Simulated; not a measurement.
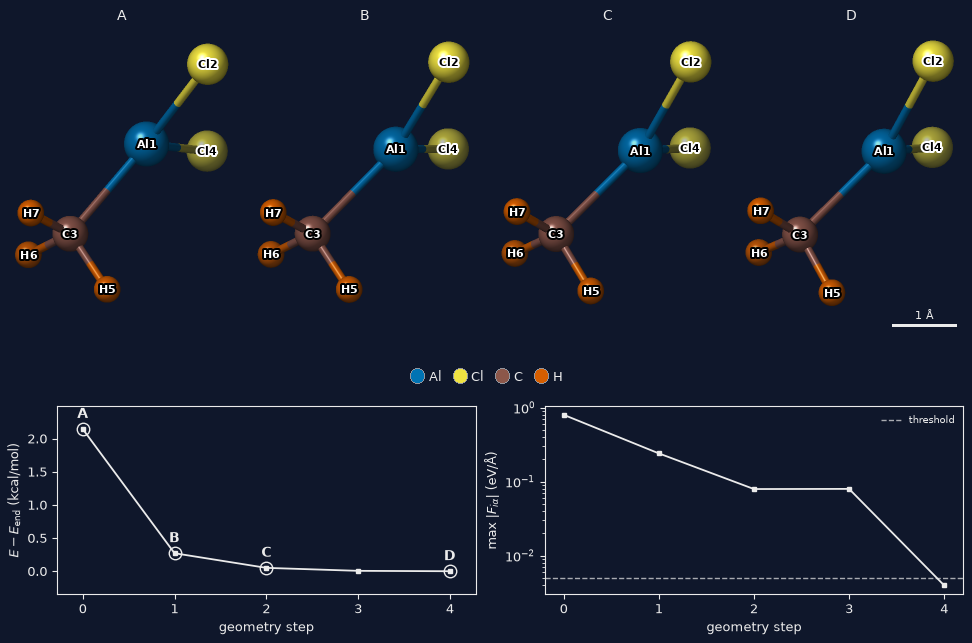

Frames of a relaxation of CH3AlCl2, marked on the history of the run. A ball-and-stick model, seen from a free direction.



Theory: RKS PBE0-D4/def2-TZVP. Set-up: force threshold 0.005 eV/Å; at most 200 steps.

Q: Describe the path.

A: The energy falls by 2.15 kcal/mol in 4 geometry steps. The largest force component goes from 0.8 to 0.004 eV/Å. The largest move after the best rigid fit is that of Al1, 0.18 Å. By element the largest moves are Al 0.18 Å, H 0.09 Å, Cl 0.09 Å, C 0.02 Å. Some distances before and after: Al1–Cl2 2.121 → 2.090 Å, Al1–Cl4 2.105 → 2.090 Å, Al1–C3 1.933 → 1.929 Å. From step 0 to 1: Al1 moves most (0.13 Å), energy −1.87 kcal/mol. From step 1 to 2: H5 moves most (0.03 Å), energy −0.22 kcal/mol. From step 2 to 4: H5 moves most (0.04 Å), energy −0.05 kcal/mol.

| step | E − E(0), kcal/mol | largest force component, eV/Å |
| --- | --- | --- |
| 0 | 0.00 | 0.8023 |
| 1 | -1.87 | 0.2416 |
| 2 | -2.09 | 0.0797 |
| 3 | -2.14 | 0.0800 |
| 4 | -2.15 | 0.0040 |

Run time: the PBE0-D4/def2-TZVP relaxation behind this (7 atoms in its input) took 7 s (wall time) on 8 threads of Arm Neoverse V1. Command: `dft run in.yaml --threads 8 --pin off --events-out ev --progress --plain --max-ram 19148MiB`. The host was shared, so the time is rough. The program was a development build.
